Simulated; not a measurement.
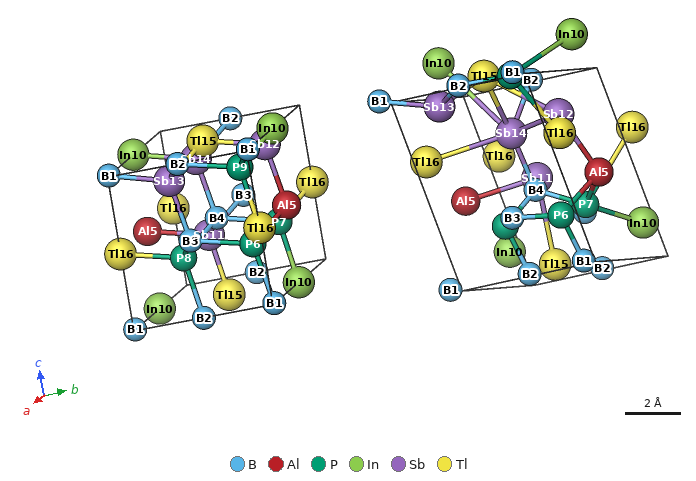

Two geometries of solid AlTl2InB4Sb4P4 (a generated structure, set up in P1) (coarse preliminary run), drawn at one scale. One is the start of a relaxation, the other its converged end. Style: ball-and-stick. Shown: the cell of the calculation, reduced to other axes, slightly off an axis. Lengths and directions refer to the drawn axes.

The calculation used DFT PBE, scalar-relativistic, plane waves, PAW. (plane-wave cutoff 420 eV; k-point mesh 2 × 2 × 2; occupations gaussian; smearing width 0.1 eV; mesh shifted by (0.5, 0.5, 0.5); no spin polarisation; cell and atoms relaxed; force threshold 0.04 eV/Å; at most 50 steps)

Question: Which of the two is the end point?

Answer: The right one is the relaxed one. Case: elements placed on the zinc blende lattice with unlike neighbours. The energy falls by 13.818 eV per cell of the calculation in 32 accepted moves (35 points after the start). The largest force component goes from 7.9 to 0.034 eV/Å. Pressure: 21.49 GPa at the start and 0.04 GPa at the end. The line search rejected the trial step at point 16 of the run. At 2 points the geometry stayed and the basis and grid were re-selected for the new cell (energy shift of 0.190 eV per cell of the calculation at most each time). The largest move relative to the cell is that of B3, 1.56 Å along [1 1 −3]. Largest moves by element: B 1.56 Å, In 1.50 Å, Tl 1.27 Å, P 1.14 Å, Sb 1.05 Å, Al 0.26 Å. The drawn cell changes as follows: a 7.646 → 7.722 Å (+1.0 %), b 7.646 → 7.289 Å (−4.7 %), c 7.646 → 9.627 Å (+25.9 %), α 60.0° → 66.7°, β 60.0° → 47.2°, γ 60.0° → 63.1°; the volume changes by +11.2 %. Near-neighbour distances that change, for instance: B3–Sb13 2.338 → 5.195 Å, P6–In10 4.513 → 2.600 Å, P8–In10 4.521 → 2.746 Å, P6–Tl16 2.330 → 3.991 Å. New bonds form, among them: P6–In10 (4.51 → 2.60 Å), P8–In10 (4.52 → 2.75 Å), Sb12–Tl16 (4.50 → 3.21 Å), Sb14–Tl16 (4.46 → 3.28 Å). Bonds break, among them: B3–Sb13 (2.34 → 5.19 Å), In10–Sb12 (2.34 → 3.57 Å), P6–Tl16 (2.33 → 3.99 Å), P8–Tl16 (2.38 → 3.71 Å). Among the angles between lasting bonds that change: Sb12–Tl15–Sb14 109.0° → 59.4°, B4–Sb14–Tl15 110.7° → 158.3°, Sb11–Tl15–Sb14 110.8° → 152.4°. The space group stays P1 (No. 1).

Timing: the PBE cell relaxation behind this (16 atoms in its input) took 4 min (wall time) on 4 threads of Intel Xeon Platinum 8488C (Sapphire Rapids), with a peak memory of 0.99 GiB. Launch command: `dft run input.yaml --threads 4 --pin off --max-ram 9216MiB --backend cpu --events-out ev --progress --plain --runs-dir out`. The host was shared, and the program was a development build.
